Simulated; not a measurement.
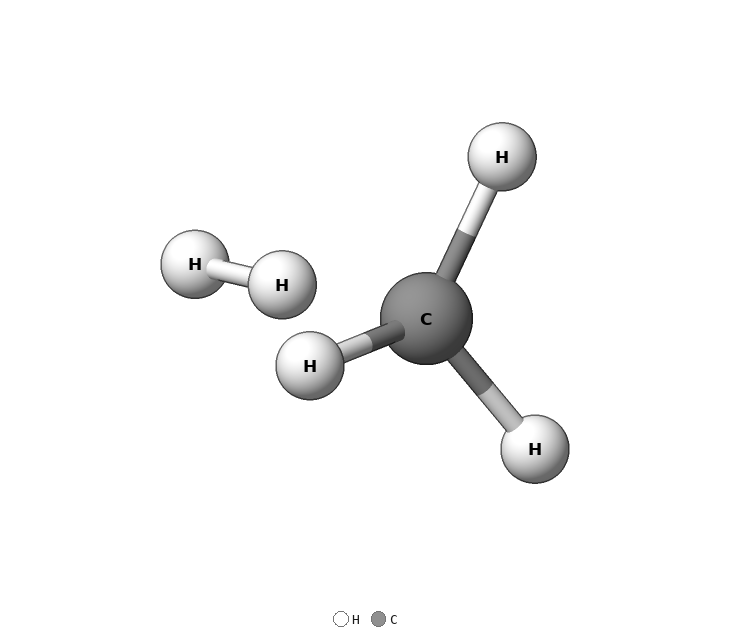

State: neutral, doublet. Sticks follow a distance rule. Harmonic vibrations computed with UKS PBE0-D4/def2-TZVP at a stationary point of the same level.

**Minimum or transition state?**

A first-order saddle point: one imaginary frequency, 949i cm⁻¹.

**How many vibrational modes are there, and where do they lie?**

12 modes: 949i, 527, 527, 1018, 1069, 1069, 1415, 1415, 2254, 3096, 3252, 3252 cm⁻¹.

Run time: the PBE0-D4/def2-TZVP vibrational analysis behind this (6 atoms in its input) needed 17 s (wall time) on 2 threads of AMD EPYC 7R43. The host was shared, and the program was a development build.
